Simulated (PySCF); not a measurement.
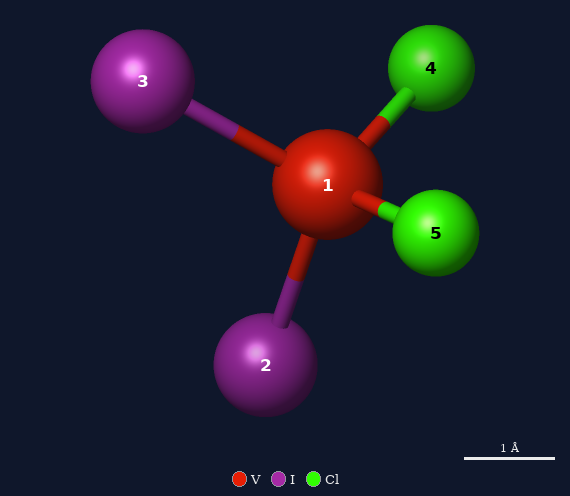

The species is neutral and a spin doublet. The geometry was computed by an optimisation with PBE0-D3(BJ)/def2-SVP. No frequency run is at hand to confirm it as a minimum. Other spin states may lie lower.

Give the bond lengths.

| bond | length (Å) |
| --- | --- |
| V1–I2 | 2.486 |
| V1–I3 | 2.486 |
| V1–Cl4 | 2.120 |
| V1–Cl5 | 2.120 |

The PBE0-D3(BJ)/def2-SVP geometry optimisation behind this (5 atoms in its input) took 7.3 min (wall time) on one thread (processor not recorded).
